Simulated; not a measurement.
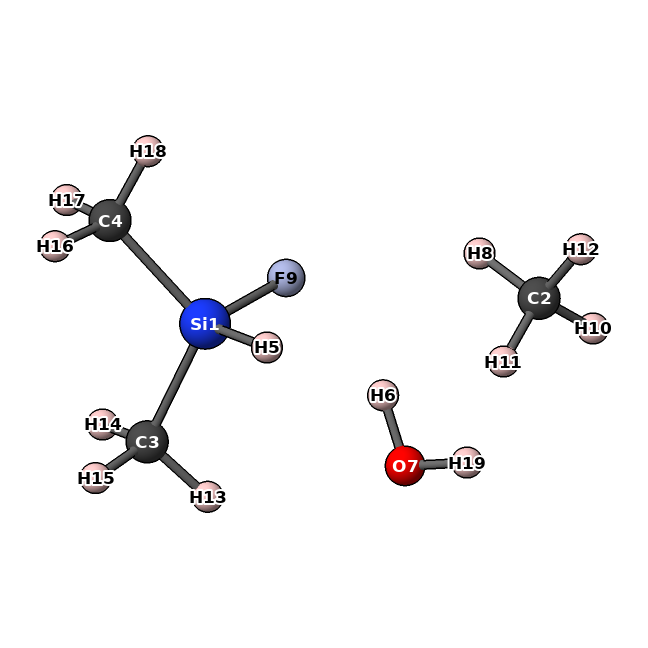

The questions are on Mulliken charges. Computed geometry: PBE0-D4/def2-TZVP optimisation. No frequency run is at hand to confirm it as a minimum. Level of theory: RKS PBE0-D4/def2-TZVP.

Which atom carries the highest charge (most positive or least negative)?

Si1 (0.52 e).

And the lowest?

O7 (−0.64 e).

List the Mulliken charges.

```
atom  value (e)
 Si1       0.52
  C2      −0.58
  C3      −0.50
  C4      −0.49
  H5      −0.05
  H6       0.33
  O7      −0.64
  H8       0.15
  F9      −0.36
 H10       0.13
 H11       0.14
 H12       0.14
 H13       0.18
 H14       0.14
 H15       0.13
 H16       0.14
 H17       0.14
 H18       0.15
 H19       0.33
```

Mulliken values depend strongly on the basis set and can even reverse the polarity of a bond.

Cost: the PBE0-D4/def2-TZVP run behind this (19 atoms in its input) took 2.2 min of wall time on one NVIDIA H100 GPU, with 4 threads of AMD EPYC 7R13. The host and GPU were shared, so the time is rough. The program was a development build.
